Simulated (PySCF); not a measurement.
## Geometry relaxation, with input and output: GeH4S

The run: geometry relaxation of GeH4S. Method and program: PBE0-D3(BJ)/def2-SVP geometry optimisation, gas phase (PySCF 2.14.0).

It belongs to a series of runs on one base structure; here: H on Ge replaced by SH.

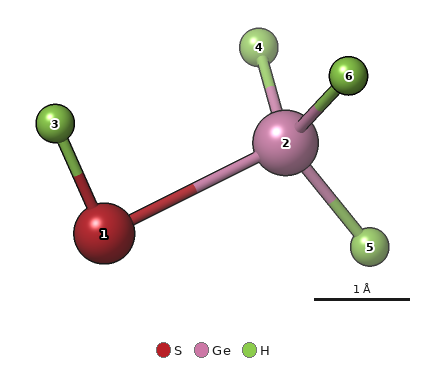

Fig. 1: The structure as given in the input (ball-and-stick view, seen at a tilt; atoms are numbered from 1 in the order of the input). Sticks mark near contacts.

**Key numbers**

| quantity | value |
| --- | --- |
| outcome | converged |
| total energy | −2476.820927 hartree |
| dipole moment | 1.39 D |
| point group | Cs |
| hardware | 1 CPU thread, shared host |
| wall time | 11 s |
| peak memory | 0.31 GiB |

**The input**
```
{"job": {"xc": "PBE0", "basis": "def2-SVP", "d3": "d3bj", "grid": 1, "shake": 0.01, "kind": "geom"}, "charge": 0, "multiplicity": 1}
S      1.478990    -0.872190    -0.282920
Ge    -0.546060     0.013530    -0.027070
H      2.070280     0.212940     0.189180
H     -0.762510     0.339400     1.415970
H     -1.527070    -1.006180    -0.508780
H     -0.689470     1.282480    -0.831040
```

The first line tells a small driver script what to run in PySCF; the rest is the geometry in Å.

Command:
```bash
OMP_NUM_THREADS=1 python <driver script> task.json out
```

**What the program printed**
```
step   0  E = -2476.81877987  max force = 0.015905
step   1  E = -2476.82069357  max force = 0.004907
step   2  E = -2476.82092131  max force = 0.000343
step   3  E = -2476.82092747  max force = 0.000195
optimisation converged
```

**Trajectory as extended XYZ (Å, eV, eV/Å), 4 frames, from step=0 to step=3**
```
6
Properties=species:S:1:pos:R:3:forces:R:3 step=0 energy=-67397.67192
S     1.4790   -0.8722   -0.2829   -0.3227  -0.6423  -0.3186
Ge   -0.5461    0.0135   -0.0271    0.5038  -0.0076  -0.2018
H     2.0703    0.2129    0.1892    0.4408   0.6177   0.2796
H    -0.7625    0.3394    1.4160   -0.1589   0.1346   0.8179
H    -1.5271   -1.0062   -0.5088   -0.4552  -0.5618  -0.2257
H    -0.6895    1.2825   -0.8310   -0.0078   0.4595  -0.3513
6
Properties=species:S:1:pos:R:3:forces:R:3 step=1 energy=-67397.72399
S     1.4481   -1.0205   -0.3978    0.0749   0.2194   0.0983
Ge   -0.5878   -0.1530   -0.1051   -0.1538   0.0741   0.0720
H     2.0808    0.0887    0.0723   -0.0915  -0.2189  -0.0914
H    -0.8277    0.1711    1.3966    0.0234  -0.0577  -0.2523
H    -1.5758   -1.2395   -0.5914    0.1426   0.1379   0.0693
H    -0.7482    1.1385   -0.9480    0.0043  -0.1547   0.1042
6
Properties=species:S:1:pos:R:3:forces:R:3 step=2 energy=-67397.73019
S     1.4454   -1.0175   -0.3941   -0.0126   0.0166   0.0093
Ge   -0.5890   -0.1480   -0.1039    0.0023   0.0120   0.0080
H     2.0854    0.0786    0.0701    0.0069  -0.0176  -0.0063
H    -0.8344    0.1707    1.3820   -0.0013  -0.0025  -0.0003
H    -1.5627   -1.2310   -0.5866    0.0046  -0.0139  -0.0044
H    -0.7553    1.1326   -0.9409    0.0001   0.0054  -0.0064
6
Properties=species:S:1:pos:R:3:forces:R:3 step=3 energy=-67397.73036
S     1.4432   -1.0177   -0.3925   -0.0100  -0.0024   0.0010
Ge   -0.5899   -0.1457   -0.1035    0.0034   0.0064  -0.0004
H     2.0897    0.0746    0.0699    0.0067  -0.0004   0.0008
H    -0.8374    0.1719    1.3820   -0.0024   0.0013   0.0029
H    -1.5598   -1.2321   -0.5874    0.0022  -0.0061  -0.0025
H    -0.7565    1.1343   -0.9419    0.0002   0.0012  -0.0017
```

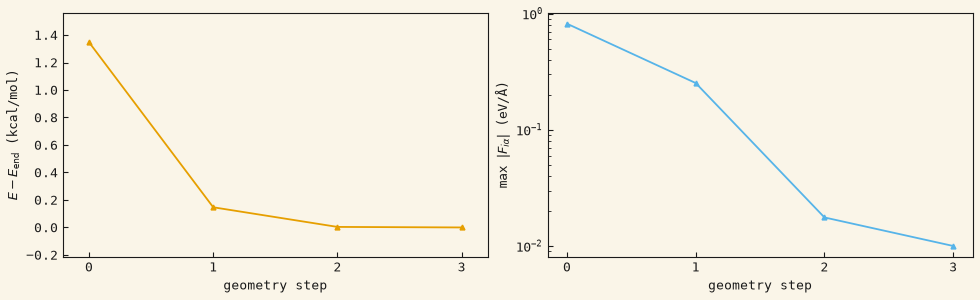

Fig. 2: Progress of the relaxation, step by step (steps are counted from 0).

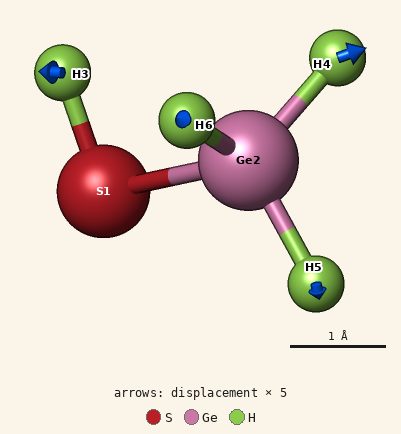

Fig. 3: The starting structure with the displacements as blue arrows, magnified 5 times (ball-and-stick view, seen at a tilt). The two geometries are laid on each other by the best rigid fit. The atom that moves furthest after the best rigid fit is H4 (0.065 Å). By element the largest moves are H 0.065 Å, Ge 0.015 Å, S 0.013 Å. Distances before and after: Ge2–H4 1.495 → 1.539 Å, Ge2–H5 1.495 → 1.535 Å, Ge2–H6 1.509 → 1.539 Å, S1–H3 1.323 → 1.351 Å. Among the angles that change: Ge2–S1–H3 92.2° → 94.3°. After 3 geometry steps the energy has fallen by 1.35 kcal/mol. Largest force component: 0.82 eV/Å at the start, 0.01 eV/Å at the end. (Atoms are counted from 1 in the order of the input.)

Hardware: one thread of Arm Neoverse N1. The machine was shared with other jobs.
